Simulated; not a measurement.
**Geometry relaxation of Mg4O (part 5 of 5)**

Mg4O (slab, 15 atoms in the cell); DFT PBE+D3(BJ), scalar-relativistic, plane waves, PAW, no spin polarisation; cutoff 420 eV, 3×4×1 k-mesh, Gaussian smearing of 0.1 eV. The structure derives from an entry of the Crystallography Open Database. The input holds or restrains some coordinates. It belongs to a series of runs on one base structure; here: 1 O3 a cell, tilted, over a hollow Mg-Mg-Mg site.

Geometry of the input (Å; fractional positions):
```
6.2975  0.0000  0.0000
0.0000  5.0546  0.0000
0.0000  0.0000  25.8904
Mg 0.5000  0.7500  0.3090
Mg 0.0000  0.7500  0.3090
Mg 0.7500  0.2500  0.3441
Mg 0.2500  0.2500  0.3441
Mg 0.7500  0.7500  0.4143
Mg 0.2500  0.7500  0.4143
Mg 0.0000  0.2500  0.4465
Mg 0.5000  0.2500  0.4465
Mg 0.0000  0.7500  0.5212
Mg 0.5000  0.7500  0.5212
Mg 0.2500  0.2500  0.5504
Mg 0.7500  0.2500  0.5504
O  0.0000  0.0833  0.6222
O  0.0256  -0.0718  0.6647
O  0.2055  -0.1187  0.6812
```

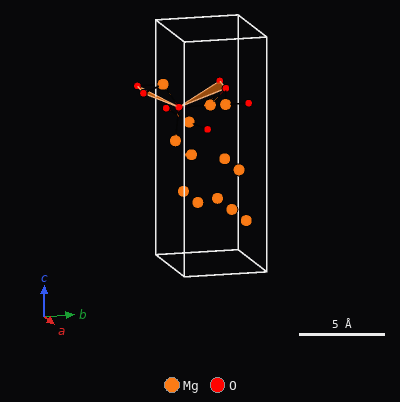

*The geometry at step 38 of the log (polyhedral view of the cell of the calculation, with the vacuum cut short, seen slightly off an axis; polyhedra are completed across the faces of the cell).*

Trajectory as extended XYZ, continued
```
15
Lattice="6.2975 0.0000 0.0000 0.0000 5.0546 0.0000 0.0000 0.0000 25.8904" Properties=species:S:1:pos:R:3:forces:R:3 step=30 energy=-24792.47575
Mg    3.1488    3.7909    8.0000    0.0510   0.0098  -0.1073
Mg    0.0000    3.7909    8.0000   -0.0478  -0.0019  -0.1030
Mg    4.7231    1.2636    8.9090    0.0017   0.0322  -0.0833
Mg    1.5744    1.2636    8.9090    0.0238  -0.0021  -0.0846
Mg    4.7231    3.7909   10.7269    0.1352  -0.0044   0.3376
Mg    1.5744    3.7909   10.7269   -0.1363  -0.0504   0.0914
Mg    0.0411    1.2548   11.9027    0.0138   0.0282   0.0209
Mg    3.1641    1.1752   11.6089   -0.0191   0.0208  -0.0139
Mg    0.0802    3.5988   14.0325   -0.0229  -0.2299  -0.1429
Mg    3.1003    3.5025   13.4412    0.0382   0.0742   0.0670
Mg    0.8274    0.6549   15.2140   -0.0884   0.0930  -0.0158
Mg    4.4451    0.9712   14.3893    0.0709  -0.0458  -0.0413
O    -0.0436    1.7221   13.8263   -0.0164   0.0108   0.0186
O    -0.8862   -0.3833   15.3123   -0.0465   0.0450   0.0646
O     1.8509   -0.8110   14.6230    0.0431   0.0200  -0.0075
15
Lattice="6.2975 0.0000 0.0000 0.0000 5.0546 0.0000 0.0000 0.0000 25.8904" Properties=species:S:1:pos:R:3:forces:R:3 step=31 energy=-24792.49230
Mg    3.1488    3.7909    8.0000    0.0473   0.0072  -0.0898
Mg    0.0000    3.7909    8.0000   -0.0463  -0.0041  -0.0936
Mg    4.7231    1.2636    8.9090    0.0028   0.0331  -0.0891
Mg    1.5744    1.2636    8.9090    0.0185  -0.0012  -0.0966
Mg    4.7231    3.7909   10.7269    0.1245   0.0024   0.3253
Mg    1.5744    3.7909   10.7269   -0.1396  -0.0563   0.0892
Mg    0.0426    1.2310   11.8744   -0.0048   0.0321   0.0033
Mg    3.1494    1.1959   11.5935   -0.0173   0.0219  -0.0288
Mg    0.0518    3.5853   13.9026    0.0693  -0.2902  -0.0003
Mg    3.1062    3.5328   13.4635    0.0256   0.0179   0.0965
Mg    0.7304    0.6100   15.2014   -0.0504  -0.0117  -0.0128
Mg    4.3955    0.9563   14.3311    0.1189   0.0352  -0.0351
O    -0.0806    1.6836   13.8005   -0.0339   0.1791   0.0137
O    -0.9761   -0.4592   15.2145   -0.0868   0.0450  -0.0332
O     1.8012   -0.8168   14.6087   -0.0277  -0.0106  -0.0483
15
Lattice="6.2975 0.0000 0.0000 0.0000 5.0546 0.0000 0.0000 0.0000 25.8904" Properties=species:S:1:pos:R:3:forces:R:3 step=32 energy=-24792.53018
Mg    3.1488    3.7909    8.0000    0.0374   0.0036  -0.0723
Mg    0.0000    3.7909    8.0000   -0.0381  -0.0041  -0.0870
Mg    4.7231    1.2636    8.9090    0.0120   0.0331  -0.1122
Mg    1.5744    1.2636    8.9090    0.0009  -0.0030  -0.1329
Mg    4.7231    3.7909   10.7269    0.0989   0.0248   0.3096
Mg    1.5744    3.7909   10.7269   -0.1248  -0.0400   0.1081
Mg    0.0446    1.2190   11.8294   -0.0088   0.0020  -0.0357
Mg    3.1261    1.2257   11.5610   -0.0020   0.0044  -0.0150
Mg    0.0477    3.5535   13.7823    0.1376  -0.1198   0.1182
Mg    3.1325    3.5448   13.5297    0.0596   0.1351   0.1738
Mg    0.6257    0.5520   15.1830    0.0413  -0.0988  -0.0725
Mg    4.3678    0.9794   14.2306    0.1158  -0.0344  -0.0072
O    -0.0920    1.6510   13.7608   -0.0280   0.1511   0.0662
O    -1.0888   -0.5259   15.0700   -0.1184  -0.0185  -0.1688
O     1.7551   -0.8353   14.6119   -0.1808  -0.0324  -0.0684
15
Lattice="6.2975 0.0000 0.0000 0.0000 5.0546 0.0000 0.0000 0.0000 25.8904" Properties=species:S:1:pos:R:3:forces:R:3 step=33 energy=-24792.62154
Mg    3.1488    3.7909    8.0000    0.0259  -0.0016  -0.0625
Mg    0.0000    3.7909    8.0000   -0.0263  -0.0054  -0.0885
Mg    4.7231    1.2636    8.9090    0.0180   0.0308  -0.1240
Mg    1.5744    1.2636    8.9090   -0.0062  -0.0008  -0.1525
Mg    4.7231    3.7909   10.7269    0.0746   0.0284   0.2941
Mg    1.5744    3.7909   10.7269   -0.0891  -0.0297   0.1381
Mg    0.0486    1.1984   11.8001   -0.0025  -0.0009  -0.0471
Mg    3.1162    1.2532   11.5495   -0.0206   0.0178  -0.0112
Mg    0.0632    3.5209   13.6866    0.2064  -0.1235   0.1177
Mg    3.1825    3.5999   13.6246    0.1750   0.1314   0.2748
Mg    0.5414    0.4779   15.1767    0.0663   0.0041  -0.1134
Mg    4.3617    1.0107   14.1600    0.1370   0.0559  -0.0527
O    -0.0796    1.6188   13.7432   -0.0705   0.0549   0.1262
O    -1.1885   -0.5958   14.9197   -0.2879  -0.0605  -0.2324
O     1.7075   -0.8727   14.6340   -0.1996  -0.1011  -0.0648
15
Lattice="6.2975 0.0000 0.0000 0.0000 5.0546 0.0000 0.0000 0.0000 25.8904" Properties=species:S:1:pos:R:3:forces:R:3 step=34 energy=-24792.75799
Mg    3.1488    3.7909    8.0000    0.0036  -0.0109  -0.0520
Mg    0.0000    3.7909    8.0000   -0.0039  -0.0055  -0.0913
Mg    4.7231    1.2636    8.9090    0.0246   0.0310  -0.1313
Mg    1.5744    1.2636    8.9090   -0.0191   0.0020  -0.1847
Mg    4.7231    3.7909   10.7269    0.0503   0.0302   0.2809
Mg    1.5744    3.7909   10.7269   -0.0627  -0.0119   0.1589
Mg    0.0519    1.1830   11.7718    0.0031  -0.0120  -0.0660
Mg    3.0975    1.2821   11.5392   -0.0195   0.0106  -0.0195
Mg    0.0976    3.4805   13.6165    0.1872  -0.0651   0.0809
Mg    3.2333    3.6302   13.7540    0.1640   0.2231   0.2794
Mg    0.4718    0.4092   15.1622    0.1058   0.0802  -0.0643
Mg    4.3697    1.0621   14.0890    0.0867  -0.0539  -0.0902
O    -0.0588    1.5854   13.7307   -0.0675  -0.0038   0.1110
O    -1.2838   -0.6432   14.7592   -0.2318  -0.0967  -0.1516
O     1.6644   -0.9280   14.6743   -0.2206  -0.1170  -0.0580
15
Lattice="6.2975 0.0000 0.0000 0.0000 5.0546 0.0000 0.0000 0.0000 25.8904" Properties=species:S:1:pos:R:3:forces:R:3 step=35 energy=-24792.80022
Mg    3.1488    3.7909    8.0000   -0.0060  -0.0134  -0.0453
Mg    0.0000    3.7909    8.0000    0.0057  -0.0063  -0.0944
Mg    4.7231    1.2636    8.9090    0.0270   0.0260  -0.1393
Mg    1.5744    1.2636    8.9090   -0.0241   0.0038  -0.2150
Mg    4.7231    3.7909   10.7269    0.0345   0.0334   0.3074
Mg    1.5744    3.7909   10.7269   -0.0459   0.0062   0.1717
Mg    0.0612    1.1690   11.7457   -0.0045   0.0089  -0.0131
Mg    3.0816    1.3071   11.5298    0.0025  -0.0087   0.0070
Mg    0.1328    3.4485   13.5969    0.0624  -0.0738  -0.0011
Mg    3.2856    3.6997   13.9284   -0.5541  -0.3192  -0.0235
Mg    0.4580    0.3803   15.1631   -0.0288   0.1894   0.0349
Mg    4.3981    1.0755   14.0214    0.0729   0.1058  -0.1065
O    -0.0322    1.5558   13.7287   -0.0220  -0.0284  -0.0296
O    -1.3244   -0.6743   14.6884    0.2873   0.2367   0.1803
O     1.6090   -0.9963   14.7428    0.1933  -0.1587  -0.0316
15
Lattice="6.2975 0.0000 0.0000 0.0000 5.0546 0.0000 0.0000 0.0000 25.8904" Properties=species:S:1:pos:R:3:forces:R:3 step=36 energy=-24792.84985
Mg    3.1488    3.7909    8.0000    0.0055  -0.0151  -0.0210
Mg    0.0000    3.7909    8.0000   -0.0024  -0.0103  -0.0698
Mg    4.7231    1.2636    8.9090    0.0391   0.0315  -0.1987
Mg    1.5744    1.2636    8.9090   -0.0374   0.0000  -0.2846
Mg    4.7231    3.7909   10.7269    0.0267   0.0444   0.3372
Mg    1.5744    3.7909   10.7269   -0.0388   0.0077   0.1558
Mg    0.0797    1.1759   11.6751    0.0164   0.0200   0.0328
Mg    3.0742    1.3088   11.4809   -0.0352   0.0193  -0.0526
Mg    0.1140    3.4092   13.6205    0.0235   0.0019  -0.0086
Mg    3.2354    3.5889   14.0625   -0.1604  -0.1863   0.0307
Mg    0.4320    0.3768   15.1592    0.0010   0.0555   0.0195
Mg    4.4262    0.9767   13.8498    0.0715  -0.0099   0.0064
O     0.0020    1.5117   13.6682   -0.1168  -0.1491   0.0245
O    -1.3407   -0.7023   14.7094    0.1787   0.2517   0.0133
O     1.5610   -1.0543   14.8172    0.0281  -0.0588   0.0168
15
Lattice="6.2975 0.0000 0.0000 0.0000 5.0546 0.0000 0.0000 0.0000 25.8904" Properties=species:S:1:pos:R:3:forces:R:3 step=37 energy=-24792.87185
Mg    3.1488    3.7909    8.0000    0.0018  -0.0228  -0.0055
Mg    0.0000    3.7909    8.0000   -0.0013  -0.0118  -0.0676
Mg    4.7231    1.2636    8.9090    0.0693   0.0367  -0.2348
Mg    1.5744    1.2636    8.9090   -0.0902  -0.0064  -0.3726
Mg    4.7231    3.7909   10.7269    0.0457   0.0696   0.3664
Mg    1.5744    3.7909   10.7269   -0.0769   0.0432   0.1636
Mg    0.0977    1.1791   11.6684   -0.0088   0.0148   0.0062
Mg    3.0499    1.3304   11.4229    0.1066  -0.0142   0.1038
Mg    0.1120    3.3724   13.6618    0.0250  -0.0329   0.0438
Mg    3.2345    3.4777   14.2237    0.0590   0.0673   0.1300
Mg    0.4362    0.3705   15.1842   -0.0232  -0.0525  -0.0323
Mg    4.4364    0.9011   13.7654   -0.0772  -0.0736   0.0252
O     0.0013    1.4603   13.6625    0.0671   0.1682  -0.0877
O    -1.3180   -0.6885   14.7417   -0.1617  -0.1829   0.0035
O     1.5386   -1.1105   14.9010    0.0644  -0.0029  -0.0395
15
Lattice="6.2975 0.0000 0.0000 0.0000 5.0546 0.0000 0.0000 0.0000 25.8904" Properties=species:S:1:pos:R:3:forces:R:3 step=38 energy=-24792.89155
Mg    3.1488    3.7909    8.0000    0.0092  -0.0249  -0.0098
Mg    0.0000    3.7909    8.0000   -0.0057  -0.0102  -0.0747
Mg    4.7231    1.2636    8.9090    0.0720   0.0408  -0.2507
Mg    1.5744    1.2636    8.9090   -0.0591  -0.0124  -0.3386
Mg    4.7231    3.7909   10.7269    0.0697   0.0753   0.3750
Mg    1.5744    3.7909   10.7269   -0.0487   0.0250   0.1817
Mg    0.1064    1.1813   11.6553   -0.0116   0.0030   0.0425
Mg    3.0842    1.3325   11.4436   -0.0710   0.0426  -0.0473
Mg    0.1117    3.3242   13.6958    0.0166  -0.0382   0.0579
Mg    3.2339    3.3810   14.3881    0.1207   0.0412   0.0764
Mg    0.4264    0.3360   15.1948    0.0169  -0.0540   0.0167
Mg    4.4389    0.8118   13.7368   -0.0192  -0.1063   0.1370
O     0.0083    1.4165   13.6536   -0.0354  -0.0375  -0.0036
O    -1.3287   -0.7481   14.7831   -0.0377  -0.0219  -0.0849
O     1.5178   -1.1732   14.9710   -0.0166   0.0776  -0.0775
15
Lattice="6.2975 0.0000 0.0000 0.0000 5.0546 0.0000 0.0000 0.0000 25.8904" Properties=species:S:1:pos:R:3:forces:R:3 step=39 energy=-24792.92084
Mg    3.1488    3.7909    8.0000    0.0040  -0.0291  -0.0214
Mg    0.0000    3.7909    8.0000   -0.0047  -0.0059  -0.0932
Mg    4.7231    1.2636    8.9090    0.0613   0.0441  -0.2392
Mg    1.5744    1.2636    8.9090   -0.0545  -0.0224  -0.3180
Mg    4.7231    3.7909   10.7269    0.0666   0.0720   0.3743
Mg    1.5744    3.7909   10.7269   -0.0564   0.0207   0.1944
Mg    0.0918    1.1666   11.6667   -0.0254  -0.0010   0.0394
Mg    3.0822    1.3524   11.4704   -0.0629   0.0263  -0.0575
Mg    0.1359    3.2546   13.7232    0.0165  -0.0101   0.0441
Mg    3.2803    3.2596   14.5402    0.0924  -0.0066   0.0569
Mg    0.4430    0.2842   15.2019    0.0070  -0.0153   0.0276
Mg    4.4193    0.7040   13.7584    0.0202  -0.0664   0.1242
O    -0.0138    1.3535   13.6661   -0.0390  -0.0471  -0.0455
O    -1.2994   -0.8288   14.8185   -0.0260  -0.0108  -0.0695
O     1.5486   -1.2104   14.9631    0.0010   0.0517  -0.0168
15
Lattice="6.2975 0.0000 0.0000 0.0000 5.0546 0.0000 0.0000 0.0000 25.8904" Properties=species:S:1:pos:R:3:forces:R:3 step=40 energy=-24792.94480
Mg    3.1488    3.7909    8.0000   -0.0013  -0.0299  -0.0364
Mg    0.0000    3.7909    8.0000   -0.0047  -0.0015  -0.1131
Mg    4.7231    1.2636    8.9090    0.0505   0.0438  -0.2366
Mg    1.5744    1.2636    8.9090   -0.0630  -0.0307  -0.3116
Mg    4.7231    3.7909   10.7269    0.0479   0.0622   0.3710
Mg    1.5744    3.7909   10.7269   -0.0771   0.0289   0.2070
Mg    0.0620    1.1558   11.6807   -0.0076  -0.0023   0.0197
Mg    3.0693    1.3669   11.4883    0.0002  -0.0181   0.0154
Mg    0.1736    3.2065   13.7544    0.0274  -0.0236   0.0425
Mg    3.3345    3.1582   14.6986   -0.0801   0.0606   0.0697
Mg    0.4654    0.2562   15.2128    0.0314  -0.0105   0.0245
Mg    4.4038    0.6260   13.8024   -0.0341  -0.0425   0.0491
O    -0.0325    1.3089   13.6754   -0.0216  -0.0120  -0.0335
O    -1.2633   -0.8914   14.8505    0.0011  -0.0022  -0.0377
O     1.5904   -1.2247   14.9670    0.1307  -0.0225  -0.0306
15
Lattice="6.2975 0.0000 0.0000 0.0000 5.0546 0.0000 0.0000 0.0000 25.8904" Properties=species:S:1:pos:R:3:forces:R:3 step=41 energy=-24792.96198
Mg    3.1488    3.7909    8.0000   -0.0018  -0.0267  -0.0611
Mg    0.0000    3.7909    8.0000   -0.0067   0.0044  -0.1342
Mg    4.7231    1.2636    8.9090    0.0398   0.0408  -0.2213
Mg    1.5744    1.2636    8.9090   -0.0514  -0.0362  -0.2751
Mg    4.7231    3.7909   10.7269    0.0345   0.0366   0.3791
Mg    1.5744    3.7909   10.7269   -0.0712  -0.0022   0.2308
Mg    0.0434    1.1452   11.7023   -0.0129  -0.0031   0.0241
Mg    3.0732    1.3623   11.5285   -0.0128  -0.0015  -0.0102
Mg    0.2303    3.1565   13.7994    0.0030  -0.0151   0.0371
Mg    3.3962    3.0767   14.8692   -0.1084   0.1029   0.0269
Mg    0.5102    0.2304   15.2299   -0.0017   0.0150  -0.0019
Mg    4.3925    0.5538   13.8597    0.0047  -0.0325   0.0482
O    -0.0423    1.2659   13.6944    0.0010   0.0388  -0.0247
O    -1.2103   -0.9473   14.8909    0.0013  -0.0320   0.0004
O     1.6567   -1.2330   14.9741    0.1829  -0.0897  -0.0174
15
Lattice="6.2975 0.0000 0.0000 0.0000 5.0546 0.0000 0.0000 0.0000 25.8904" Properties=species:S:1:pos:R:3:forces:R:3 step=42 energy=-24792.97182
Mg    3.1488    3.7909    8.0000   -0.0035  -0.0219  -0.0881
Mg    0.0000    3.7909    8.0000   -0.0061   0.0092  -0.1581
Mg    4.7231    1.2636    8.9090    0.0321   0.0387  -0.1861
Mg    1.5744    1.2636    8.9090   -0.0370  -0.0408  -0.2177
Mg    4.7231    3.7909   10.7269    0.0260   0.0174   0.4030
Mg    1.5744    3.7909   10.7269   -0.0620  -0.0332   0.2569
Mg    0.0263    1.1393   11.7426   -0.0021   0.0053  -0.0069
Mg    3.0814    1.3527   11.5857    0.0075  -0.0075   0.0216
Mg    0.3364    3.1226   13.8613    0.0104  -0.0343   0.0071
Mg    3.5100    3.0202   15.0173   -0.1645   0.0960   0.0159
Mg    0.6157    0.2187   15.2554    0.0111   0.0228  -0.0157
Mg    4.4308    0.4943   13.9623    0.0033   0.0184  -0.0249
O    -0.0082    1.2450   13.7321   -0.0006  -0.0093   0.0370
O    -1.0986   -0.9976   14.9622   -0.0052   0.0361  -0.0184
O     1.7848   -1.2306   14.9875    0.1921  -0.0977  -0.0220
15
Lattice="6.2975 0.0000 0.0000 0.0000 5.0546 0.0000 0.0000 0.0000 25.8904" Properties=species:S:1:pos:R:3:forces:R:3 step=43 energy=-24792.97600
Mg    3.1488    3.7909    8.0000   -0.0007  -0.0202  -0.0944
Mg    0.0000    3.7909    8.0000   -0.0077   0.0100  -0.1619
Mg    4.7231    1.2636    8.9090    0.0299   0.0396  -0.1754
Mg    1.5744    1.2636    8.9090   -0.0236  -0.0432  -0.1949
Mg    4.7231    3.7909   10.7269    0.0296   0.0237   0.4087
Mg    1.5744    3.7909   10.7269   -0.0448  -0.0391   0.2489
Mg    0.0317    1.1455   11.7446    0.0024   0.0093  -0.0166
Mg    3.0907    1.3504   11.6122   -0.0059  -0.0019  -0.0062
Mg    0.4044    3.1167   13.8713   -0.0121   0.0261   0.0191
Mg    3.5741    3.0232   15.0513   -0.0087   0.0667  -0.0027
Mg    0.6929    0.2248   15.2461   -0.0087   0.0001   0.0041
Mg    4.4779    0.4996   13.9766    0.0178  -0.0212   0.0226
O     0.0390    1.2461   13.7363    0.0048   0.0261  -0.0144
O    -1.0319   -0.9882   14.9676    0.0021  -0.0478  -0.0080
O     1.8624   -1.2281   14.9835    0.0238  -0.0289  -0.0284
15
Lattice="6.2975 0.0000 0.0000 0.0000 5.0546 0.0000 0.0000 0.0000 25.8904" Properties=species:S:1:pos:R:3:forces:R:3 step=44 energy=-24792.97747
Mg    3.1488    3.7909    8.0000    0.0018  -0.0186  -0.0931
Mg    0.0000    3.7909    8.0000   -0.0092   0.0095  -0.1620
Mg    4.7231    1.2636    8.9090    0.0252   0.0408  -0.1805
Mg    1.5744    1.2636    8.9090   -0.0131  -0.0444  -0.1975
Mg    4.7231    3.7909   10.7269    0.0288   0.0372   0.4093
Mg    1.5744    3.7909   10.7269   -0.0306  -0.0275   0.2236
Mg    0.0367    1.1661   11.7217   -0.0163  -0.0123   0.0210
Mg    3.0927    1.3437   11.6197    0.0078   0.0035  -0.0020
Mg    0.4460    3.1374   13.8516   -0.0004   0.0151   0.0044
Mg    3.6179    3.0526   15.0435    0.0321  -0.0322   0.0034
Mg    0.7423    0.2495   15.2193    0.0222  -0.0019   0.0235
Mg    4.5188    0.5150   13.9826   -0.0063   0.0440  -0.0233
O     0.0734    1.2694   13.7157   -0.0119  -0.0127   0.0011
O    -0.9800   -0.9742   14.9600   -0.0183  -0.0050  -0.0069
O     1.9116   -1.2027   14.9505   -0.0118   0.0043  -0.0211
15
Lattice="6.2975 0.0000 0.0000 0.0000 5.0546 0.0000 0.0000 0.0000 25.8904" Properties=species:S:1:pos:R:3:forces:R:3 step=45 energy=-24792.97798
Mg    3.1488    3.7909    8.0000    0.0042  -0.0188  -0.0933
Mg    0.0000    3.7909    8.0000   -0.0121   0.0093  -0.1630
Mg    4.7231    1.2636    8.9090    0.0261   0.0407  -0.1845
Mg    1.5744    1.2636    8.9090   -0.0159  -0.0441  -0.1946
Mg    4.7231    3.7909   10.7269    0.0291   0.0389   0.4086
Mg    1.5744    3.7909   10.7269   -0.0348  -0.0216   0.2181
Mg    0.0291    1.1652   11.7251    0.0138  -0.0044   0.0050
Mg    3.0938    1.3455   11.6170   -0.0013  -0.0052   0.0027
Mg    0.4535    3.1469   13.8459   -0.0003   0.0013  -0.0106
Mg    3.6310    3.0559   15.0371   -0.0089   0.0047   0.0093
Mg    0.7547    0.2557   15.2176    0.0086   0.0055  -0.0086
Mg    4.5224    0.5286   13.9858    0.0018  -0.0103  -0.0023
O     0.0780    1.2783   13.7171   -0.0027  -0.0061   0.0053
O    -0.9715   -0.9664   14.9534   -0.0020   0.0014   0.0092
O     1.9263   -1.1922   14.9324   -0.0056   0.0087  -0.0015
```

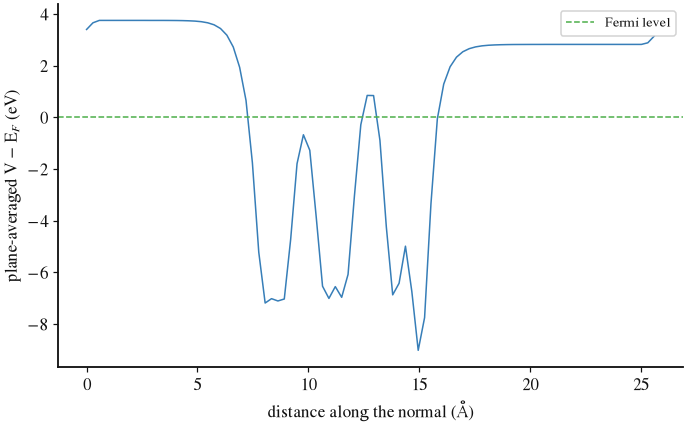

*Plane average of the electrostatic potential energy of an electron across the cell, from the Fermi level.*

The vacuum level lies 2.82 eV above the Fermi level on the upper side and 3.75 eV on the lower.

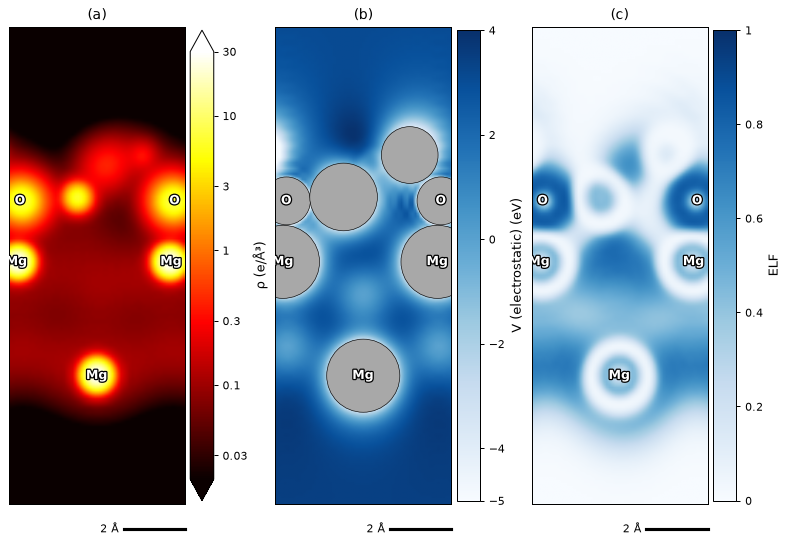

*(a) valence charge density (pseudo); (b) electrostatic potential energy of an electron; (c) ELF on the (100) plane of the calculation cell, a cut from vacuum to vacuum. Grey discs, where drawn, cover atomic cores.*

The section cuts through Mg and O sites. Mg–O (2.00 Å): ρ is about 0.42 e/Å³ halfway; the ELF is about 0.35 at the midpoint; a polar contact without a shared pair, in a metal. The density dies away to nearly zero in the vacuum. The fields are those of the smooth PAW valence density.

Cost: the PBE+D3(BJ) relaxation behind this (15 atoms in its input) needed 13 min (wall time) on 4 threads of Arm Neoverse V1, with a peak memory of 1.7 GiB. The command was `dft run input.yaml --threads 4 --pin off --max-ram 10240MiB --backend cpu --events-out ev --progress --plain --runs-dir out`. The host was shared, and the program was a development build.
